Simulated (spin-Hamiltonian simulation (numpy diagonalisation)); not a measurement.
# Zeeman diagram of Cu²⁺

Levels of a spin Hamiltonian for Cu²⁺ in a compressed octahedron with the field along x. Spin S = 1/2; g⊥ = 2.2038 and g∥ = 2.0250; A(⁶³Cu) = −66.4, −49.0 and 178 MHz along x, y and z.

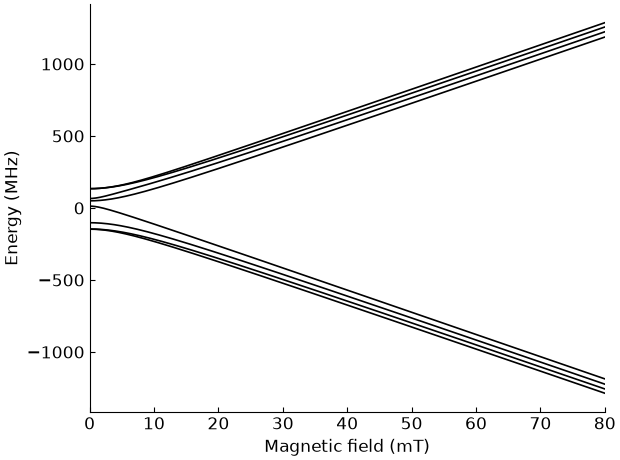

The diagram has 8 levels: 2S + 1 = 2 for the electron spin times 2I + 1 = 4 for the ⁶³Cu nucleus. At zero field they fall into eight groups between 0 and 281 MHz above the lowest. The splitting comes from the hyperfine coupling alone. Towards strong fields the slopes approach ±g μ_B/2h = ±15.4 GHz/T. Within each bundle neighbouring levels end up about |A|/2 = 33.2 MHz apart, with A the hyperfine coupling along x.

Unless a measurement is named, the values are calculated.
